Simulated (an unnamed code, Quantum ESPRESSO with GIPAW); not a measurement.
# The ²⁹Si spectrum of Li₂B₂Si₇O₁₈ glass and what it is made of

Borosilicate glass of composition Li₂B₂Si₇O₁₈, as a cell of 29 atoms that classical molecular dynamics quenched from the melt and PBE relaxed. GIPAW shieldings (PBE, Quantum ESPRESSO) of its 7 Si atoms became shifts by a line fitted to 11 measured values of crystals (zero: tetramethylsilane), with a scatter of 1.4 ppm. The spectrum is drawn for fast spinning at 14.1 T, each atom's line broadened by 4 ppm. The legend counts the atoms of each kind, Qⁿ having n bridging oxygens.

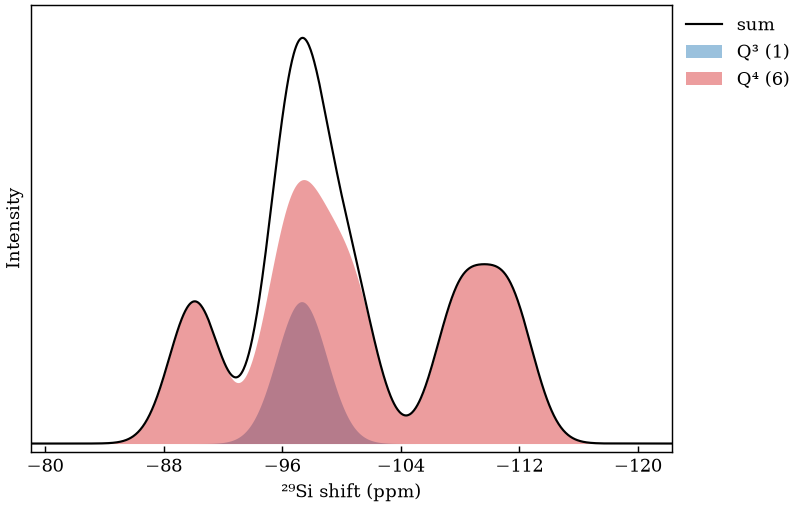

On average the isotropic shift is −97.3 ppm for Q³ (one atom) and −100.7 ppm for Q⁴. No two atoms of a glass have quite the same surroundings, which spreads their shifts into a band. Its humps here come from there being just 7 atoms. With so few atoms and so fast a quench the model tells how the surroundings show in the spectrum, not how common each is in a real glass.

Values given without a source come from calculations.

Wall times in the study that this comes from, which may hold more runs than are used here (PBE, Li2Si7B2O18, 29 atoms, k-mesh 2×2×2), on shared hosts:

| program | run | cutoff | hardware | wall time |
| --- | --- | --- | --- | --- |
| unnamed code | cell relaxation | 420 eV | 4 threads of Arm Neoverse V1 | 3.5 min |
| unnamed code | SCF and fields at the nuclei | 420 eV | 4 threads of Arm Neoverse V1 | 11 s |

Each time is that of one step. Some steps read the files of earlier runs, which need not all be listed here.

[This study's Quantum ESPRESSO runs used a patched development version (8.0dev).]
